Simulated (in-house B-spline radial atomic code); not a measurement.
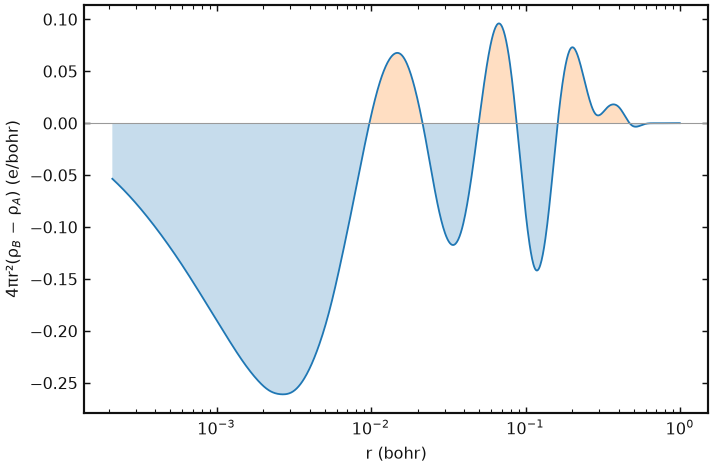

The Am⁶³⁺ ion in [Ar] 3d10 4s2 4p2 (high spin) was computed by two methods: RPBE; exchange-only LDA. Both runs are scalar-relativistic, spin-polarised and spherical. Computed with an in-house B-spline radial code.

The plot shows the radial density of run B less that of run A; on the logarithmic r axis, areas aren't charges.

A is RPBE and B is exchange-only LDA.

How do the two densities differ?

B holds 0.010 electrons more than A where the difference is positive (most at r = 0.067 bohr) and as many fewer where it is negative (most at r = 0.0027 bohr), out of 32 electrons.

Cost: of two timed runs behind this, the shorter took 0.16 s of wall time and the longer 0.18 s, on one thread (processor not recorded).
